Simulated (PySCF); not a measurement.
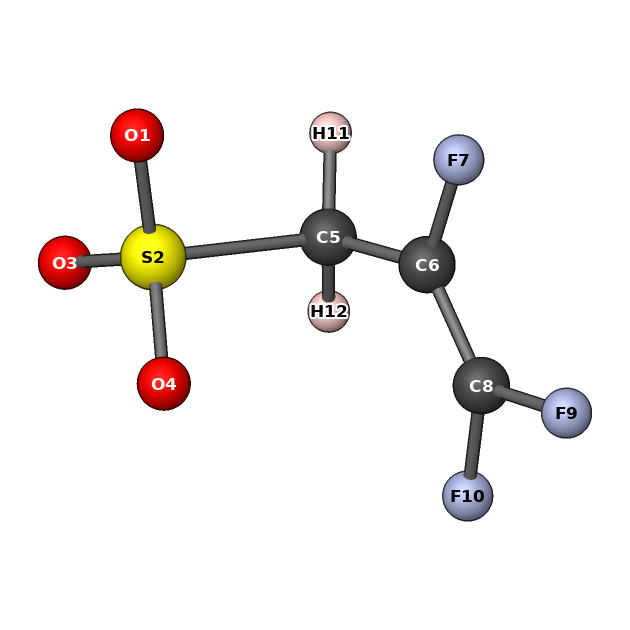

The questions are on Mulliken charges. State: charge −1, singlet. The geometry was computed by an optimisation with GFN2-xTB. No frequency run is at hand to confirm it as a minimum. Properties computed with PBE0/pcSseg-1, gas phase (PySCF 2.14.0).

**Which atom carries the highest charge (most positive or least negative)?**

S2 (1.15 e).

**And the lowest?**

O3 (−0.64 e).

Give the Mulliken charges atom by atom.

```tsv
atom	value (e)
O1	−0.62
S2	1.15
O3	−0.64
O4	−0.62
C5	−0.36
C6	0.10
F7	−0.28
C8	0.53
F9	−0.28
F10	−0.26
H11	0.14
H12	0.14
```

Mulliken values depend strongly on the basis set and can even reverse the polarity of a bond.

The PBE0/pcSseg-1 NMR shielding run behind this (12 atoms in its input) took 34 s of wall time on one thread (processor not recorded).
